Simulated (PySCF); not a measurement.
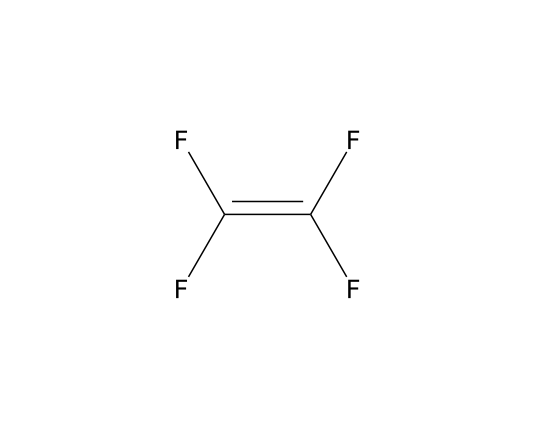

Source: calculation with PySCF.

### Write the SMILES.

FC(F)=C(F)F

### Give the formula, hydrogens included.

C2F4.

### An optimisation with PBE0-D3(BJ)/def2-SVP gave a structure of which point group?

D2h.

Timing: the PBE0-D3(BJ)/def2-SVP geometry optimisation behind this (6 atoms in its input) took 13 s of wall time on one thread (processor not recorded).
